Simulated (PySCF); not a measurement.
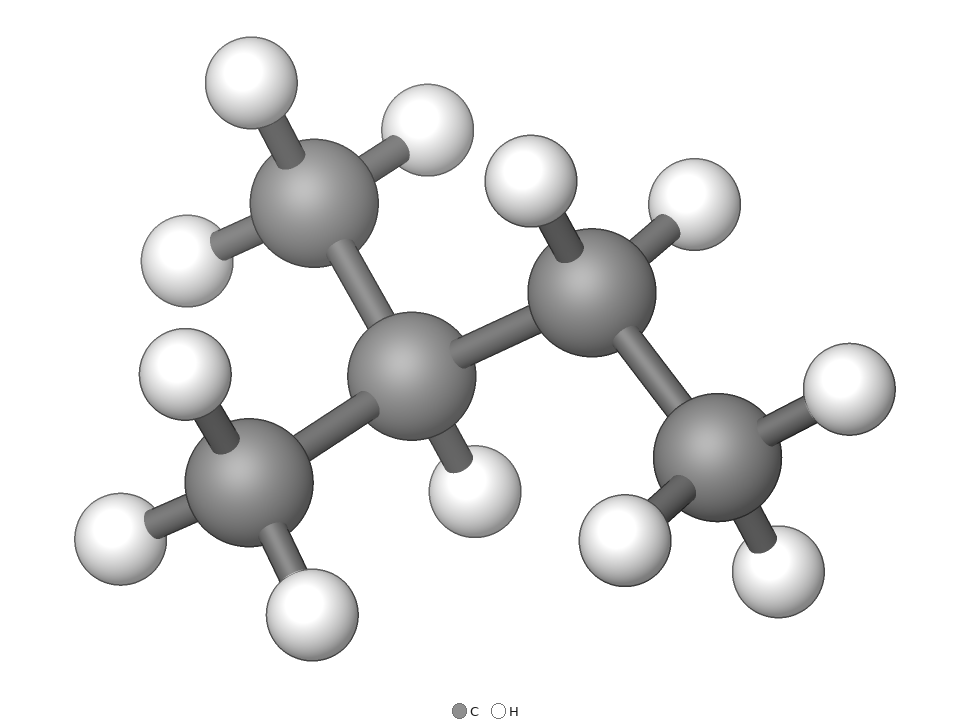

Source: calculation with PySCF.

Rendered structure (ball-and-stick style). Every bond is drawn as one stick, whatever its order.

Describe the molecule.

Formula C5H12. As SMILES it reads `CCC(C)C`. It has no ring. This geometry has C1 symmetry. Coordination: 5 C tetrahedral.

Run time: the PBE0-D3(BJ)/def2-TZVP geometry optimisation behind this (17 atoms in its input) took 2.1 min on one thread of Intel Xeon 6975P-C, with a peak memory of 1.1 GiB. The host was shared with other jobs.
